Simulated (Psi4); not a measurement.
# Run report: BSiH5, excited-state calculation

The run: excited-state calculation of BSiH5, SMILES B[SiH3]. Method and program: TDDFT (PBE0)/6-31G*, RKS (Psi4 1.11).

The geometry comes from this level: PBE0-D4/def2-TZVP.

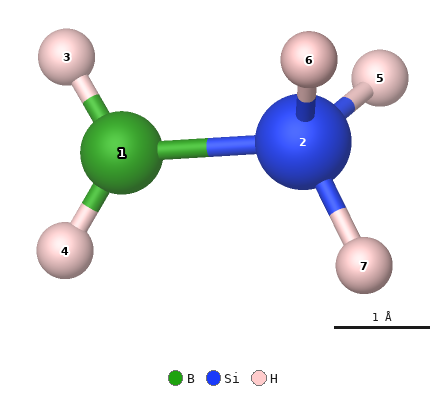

*The structure as given in the input (ball-and-stick view, seen at a tilt; atoms are numbered from 1 in the order of the input).*

Bond lengths as drawn: B–H 1.19 to 1.20 Å, B–Si 2.01 Å and H–Si 1.49 Å.

**The input (input.in)**
```python
memory 1.6 GB

molecule molecule1 {
  0 1
  B     -0.08163617    -2.24688436     0.38607105
  Si     0.16837460     1.48400193    -0.28062433
  H     -2.12783162    -3.19477099     0.54820955
  H      1.71284776    -3.59520395     0.63381414
  H     -1.16407129     2.06622654    -2.69701713
  H     -1.17843321     2.86614761     1.77558667
  H      2.78640117     2.49217081    -0.45258941
  units au
  symmetry c1
}

set {
  basis                6-31G*
  reference            rks
  puream               true
  scf_type             pk
  dft_radial_points    99
  dft_spherical_points 590
  save_jk              true
}

from psi4.driver.procrouting.response.scf_response import tdscf_excitations
e, wfn = energy("pbe0", return_wfn=True)
states = tdscf_excitations(wfn, states=2, tda=False)
print_variables()
```

Launch command:
```bash
psi4 -i input.in -o input.out -n 1
```

**The program's output**
```
Psi4 1.11 release

   => Loading Basis Set <=

    Name: 6-31G*
    Role: ORBITAL
    Keyword: BASIS

         ---------------------------------------------------------
                                   SCF
                              RKS Reference
                        1 Threads,   1525 MiB Core
         ---------------------------------------------------------

  ==> Geometry <==

    Molecular point group: c1
    Full point group: C1

    Geometry (in Bohr), charge = 0, multiplicity = 1:

       Center              X                  Y                   Z               Mass
    ------------   -----------------  -----------------  -----------------  -----------------
         B           -0.168881012543    -2.642581604972     0.472251628516    11.009305360000
         SI           0.081129757457     1.088304685028    -0.194443751484    27.976926534650
         H           -2.215076462543    -3.590468234972     0.634390128516     1.007825032230
         H            1.625602917457    -3.990901194972     0.719994718516     1.007825032230
         H           -1.251316132543     1.670529295028    -2.610836551484     1.007825032230
         H           -1.265678052543     2.470450365028     1.861767248516     1.007825032230
         H            2.699156327457     2.096473565028    -0.366408831484     1.007825032230

  Running in c1 symmetry.

  Rotational constants: A =      2.11955  B =      0.35826  C =      0.34276 [cm^-1]
  Rotational constants: A =  63542.50969  B =  10740.23287  C =  10275.70418 [MHz]
  Nuclear repulsion =   47.564448940982651

  Charge       = 0
  Multiplicity = 1
  Electrons    = 24
  Nalpha       = 12
  Nbeta        = 12

  ==> Algorithm <==

  SCF Algorithm Type is PK.
  DIIS enabled.
  MOM disabled.
  Fractional occupation disabled.
  Guess Type is SAD.
  Energy threshold   = 1.00e-06
  Density threshold  = 1.00e-06
  Integral threshold = 1.00e-12

  ==> Primary Basis <==

  Basis Set: 6-31G*
    Blend: 6-31G*
    Number of shells: 24
    Number of basis functions: 42
    Number of Cartesian functions: 44
    Spherical Harmonics?: true
    Max angular momentum: 2

  ==> DFT Potential <==

   => LibXC <=

    Version 7.1.2

   => Composite Functional: PBE0 <=

    PBE0 Hyb-GGA Exchange-Correlation Functional

    Deriv               =              1
    GGA                 =           TRUE
    Meta                =          FALSE

    Exchange Hybrid     =           TRUE
    MP2 Hybrid          =          FALSE

   => Exchange Functionals <=

    0.7500   Perdew, Burke & Ernzerhof

   => Exact (HF) Exchange <=

    0.2500               HF

   => Correlation Functionals <=

    1.0000   Perdew, Burke & Ernzerhof

   => LibXC Density Thresholds  <==

    XC_HYB_GGA_XC_PBEH:  1.00E-15

   => Molecular Quadrature <=

    Radial Scheme          =       TREUTLER
    Pruning Scheme         =           NONE
    Nuclear Scheme         =       TREUTLER

    Blocking Scheme        =         OCTREE
    BS radius alpha        =              1
    Pruning alpha          =              1
    Radial Points          =             99
    Spherical Points       =            590
    Total Points           =         390184
    Total Blocks           =           2820
    Max Points             =            256
    Max Functions          =             42
    Weights Tolerance      =       1.00E-15

  ==> Integral Setup <==

  Using in-core PK algorithm.
   Calculation information:
      Number of atoms:                   7
      Number of AO shells:              24
      Number of primitives:             62
      Number of atomic orbitals:        44
      Number of basis functions:        42

      Integral cutoff                 1.00e-12
      Number of threads:                 1

  Performing in-core PK
  Using 816312 doubles for integral storage.
  We computed 44713 shell quartets total.
  Whereas there are 45150 unique shell quartets.

  ==> DiskJK: Disk-Based J/K Matrices <==

    J tasked:                  Yes
    K tasked:                  Yes
    wK tasked:                  No
    Memory [MiB]:              705
    Schwarz Cutoff:          1E-12

  Cached 100.0% of DFT collocation blocks in 0.429 [GiB].

  Minimum eigenvalue in the overlap matrix is 1.2640800735E-02.
  Reciprocal condition number of the overlap matrix is 3.0761332805E-03.
    Using symmetric orthogonalization.

  ==> Pre-Iterations <==

  SCF Guess: Superposition of Atomic Densities via on-the-fly atomic UHF (no occupation information).

   -------------------------
    Irrep   Nso     Nmo
   -------------------------
     A         42      42
   -------------------------
    Total      42      42
   -------------------------

  ==> Iterations <==

                        Total Energy        Delta E     RMS |[F,P]|

   @RKS iter SAD:  -316.48413949834895   -3.16484e+02   0.00000e+00
   @RKS iter   1:  -317.06257624102858   -5.78437e-01   5.09761e-03 DIIS/ADIIS
   @RKS iter   2:  -317.08570893894779   -2.31327e-02   3.47800e-03 DIIS/ADIIS
   @RKS iter   3:  -317.10277400403390   -1.70651e-02   3.00203e-04 DIIS/ADIIS
   @RKS iter   4:  -317.10290038556047   -1.26382e-04   7.66960e-05 DIIS
   @RKS iter   5:  -317.10290896278758   -8.57723e-06   1.45879e-05 DIIS
   @RKS iter   6:  -317.10290925766759   -2.94880e-07   1.33083e-06 DIIS
   @RKS iter   7:  -317.10290926136094   -3.69334e-09   1.68912e-07 DIIS
  Energy and wave function converged.

  ==> Post-Iterations <==

   Electrons on quadrature grid:
      Ntotal   =   23.9999999028 ; deviation = -9.719e-08

    Orbital Energies [Eh]
    ---------------------

    Doubly Occupied:

       1A    -66.222001     2A     -6.803213     3A     -5.313187
       4A     -3.646396     5A     -3.646111     6A     -3.645053
       7A     -0.572844     8A     -0.493805     9A     -0.380231
      10A     -0.358499    11A     -0.341381    12A     -0.307888

    Virtual:

      13A     -0.081023    14A      0.060047    15A      0.069237
      16A      0.095404    17A      0.148834    18A      0.168956
      19A      0.190514    20A      0.243577    21A      0.247164
      22A      0.278410    23A      0.304835    24A      0.409163
      25A      0.440068    26A      0.479386    27A      0.597326
      28A      0.689422    29A      0.692227    30A      0.709003
      31A      0.736077    32A      0.832667    33A      0.931330
      34A      0.942755    35A      1.073830    36A      1.147668
      37A      1.182752    38A      1.265360    39A      1.369758
      40A      1.626506    41A      1.723117    42A      1.814263

    Final Occupation by Irrep:
              A
    DOCC [    12 ]
    NA   [    12 ]
    NB   [    12 ]

  @RKS Final Energy:  -317.10290926136094

   => Energetics <=

    Nuclear Repulsion Energy =             47.5644489409826505
    One-Electron Energy =                -531.5794308364809240
    Two-Electron Energy =                 187.0484854287780649
    DFT Exchange-Correlation Energy =     -20.1364127946407194
    Empirical Dispersion Energy =           0.0000000000000000
    VV10 Nonlocal Energy =                  0.0000000000000000
    Total Energy =                       -317.1029092613609350

Computation Completed

Properties will be evaluated at   0.000000,   0.000000,   0.000000 [a0]

Properties computed using the SCF density matrix

 Multipole Moments:

 ------------------------------------------------------------------------------------
     Multipole            Electronic (a.u.)      Nuclear  (a.u.)        Total (a.u.)
 ------------------------------------------------------------------------------------

 L = 1.  Multiply by 2.5417464519 to convert [e a0] to [Debye]
 Dipole X            :          0.1124183           -0.1158999           -0.0034816
 Dipole Y            :         -0.8465649            0.6794414           -0.1671235
 Dipole Z            :          0.1520245           -0.1220477            0.0299769
 Magnitude           :                                                    0.1698264

 ------------------------------------------------------------------------------------

	total time  =          6 seconds =       0.10 minutes

******************************************************************************************
**********                               WARNING                                **********
**********       The names of excited state variables changed between 1.5       **********
**********     and 1.6. For a quick solution, remove the symmetry specifier     **********
**********   from the variable name. For full details, see 'Notes on Psivars'   **********
**********                        in the documentation.                         **********
******************************************************************************************

         ---------------------------------------------------------
                         TDSCF excitation energies
         ---------------------------------------------------------

  ==> Options <==

     Residual threshold  : 1.0000e-04
     Initial guess       : denominators
     Reference           : RHF
     Solver type         : RPA (Hamiltonian)

  ==> Requested Excitations <==

      2 singlet states with A symmetry

  ==> Seeking the lowest 2 singlet states with A symmetry

                        Generalized Hamiltonian Solver

  ==> Options <==

    Max number of iterations        = 60
    Eigenvector tolerance           = 1.0000e-04
    Max number of expansion vectors = 400

  => Iterations <=
                              Max[D[value]]     Max[|R|]   # vectors
  HamiltonianSolver iter   1:   2.00603e-01  1.18648e-01      8
  HamiltonianSolver iter   2:   5.59320e-03  2.09758e-02     12
  HamiltonianSolver iter   3:   1.04628e-04  2.97524e-03     16
  HamiltonianSolver iter   4:   1.67145e-06  4.97446e-04     20
  HamiltonianSolver iter   5:   3.83494e-08  1.05448e-04     24
  HamiltonianSolver iter   6:   1.42942e-09  5.75432e-05     26      Converged

******************************************************************************************
**********                               WARNING                                **********
**********  Length-gauge rotatory strengths are **NOT** gauge-origin invariant  **********
******************************************************************************************

                                    Excitation Energy         Total Energy        Oscillator Strength             Rotatory Strength
     #   Sym: GS->ES (Trans)        au              eV              au          au (length)    au (velocity)    au (length)    au (velocity)
    ---- -------------------- --------------- --------------- --------------- --------------- --------------- --------------- ---------------
     1        A->A (1 A)       0.16097         4.38021        -316.94194       0.0047          0.0059          0.0000          0.0000
     2        A->A (1 A)       0.19878         5.40921        -316.90412       0.0025          0.0036         -0.0000         -0.0000

Contributing excitations and de-excitations
Only contributions with abs(coeff) > 1.00e-01 will be printed:

Excited State    1 (1 A):   0.16097 au   283.06 nm f = 0.0047
  Sums of squares: Xssq =  1.003208e+00; Yssq =  3.207746e-03; Xssq - Yssq =  1.000000e+00
     12a  ->  13a     0.992370 (98.480%)

Excited State    2 (1 A):   0.19878 au   229.21 nm f = 0.0025
  Sums of squares: Xssq =  1.000719e+00; Yssq =  7.193678e-04; Xssq - Yssq =  1.000000e+00
      9a  ->  13a    -0.389768 (15.192%)
     11a  ->  13a    -0.917412 (84.164%)

******************************************************************************************
**********                               WARNING                                **********
**********       The names of excited state variables changed between 1.5       **********
**********     and 1.6. For a quick solution, remove the symmetry specifier     **********
**********   from the variable name. For full details, see 'Notes on Psivars'   **********
**********                        in the documentation.                         **********
******************************************************************************************

  Variable Map:
  ----------------------------------------------------------------------------
  "CURRENT ENERGY"              =>    -317.102909261361
  "CURRENT REFERENCE ENERGY"    =>    -317.102909261361
  "DD SOLVATION ENERGY"         =>       0.000000000000
  "DFT FUNCTIONAL TOTAL ENERGY" =>    -317.102909261361
  "DFT TOTAL ENERGY"            =>    -317.102909261361
  "DFT VV10 ENERGY"             =>       0.000000000000
  "DFT XC ENERGY"               =>     -20.136412794641
  "GRID ELECTRONS ALPHA"        =>      11.999999951406
  "GRID ELECTRONS BETA"         =>      11.999999951406
  "GRID ELECTRONS TOTAL"        =>      23.999999902812
  "NUCLEAR REPULSION ENERGY"    =>      47.564448940983
  "ONE-ELECTRON ENERGY"         =>    -531.579430836481
  "PCM POLARIZATION ENERGY"     =>       0.000000000000
  "PE ENERGY"                   =>       0.000000000000
  "SCF ITERATION ENERGY"        =>    -317.102909261361
  "SCF ITERATIONS"              =>       7.000000000000
  "SCF TOTAL ENERGY"            =>    -317.102909261361
  "TWO-ELECTRON ENERGY"         =>     187.048485428778
  "XC GRID RADIAL POINTS"       =>      99.000000000000
  "XC GRID SPHERICAL POINTS"    =>     590.000000000000
  "XC GRID TOTAL POINTS"        =>  390184.000000000000

  Array Variable Map:
  ----------------------------------------------------------------------------
  "CURRENT DIPOLE"              =>      -0.003481580840 ... 0.029976879322 1 by 3
  "SCF DIPOLE"                  =>      -0.003481580840 ... 0.029976879322 1 by 3
  "SCF TOTAL ENERGIES"          =>    -316.484139498349 ... -317.102909261361 1 by 8

    Psi4 run time: 0:00:16.28
```

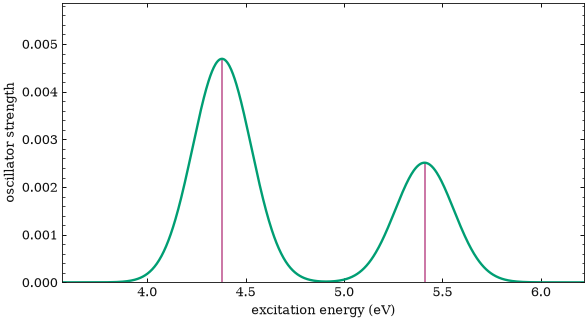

*Computed excitations as sticks (degenerate states added up, dark ones marked on the axis), with a Gaussian envelope of 0.35 eV full width at half maximum, scaled to the tallest.*

Of the 2 states the lowest lies at 4.38 eV (f = 0.005); the strongest line is at 4.38 eV, or 283 nm (f = 0.005).

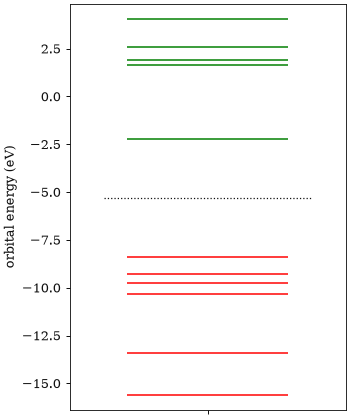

*Orbital energies near the frontier; the dotted line parts filled from empty levels, and levels within 0.02 eV of each other stand side by side.*

Highest filled −8.38 eV, lowest empty −2.20 eV, 6.18 eV apart.

**Key numbers**

```json
{"quantity": "outcome", "value": "converged"}
{"quantity": "total energy", "value": "−317.102909 hartree"}
{"quantity": "basis functions", "value": "42"}
{"quantity": "HOMO", "value": "−8.38 eV"}
{"quantity": "LUMO", "value": "−2.20 eV"}
{"quantity": "dipole moment", "value": "0.43 D"}
{"quantity": "lowest excitation", "value": "4.38 eV"}
{"quantity": "hardware", "value": "1 thread of Intel Xeon @ 2.90GHz (Ice Lake), 16 GiB of memory available, shared host"}
{"quantity": "wall time", "value": "18 s"}
{"quantity": "peak memory", "value": "0.69 GiB"}
```
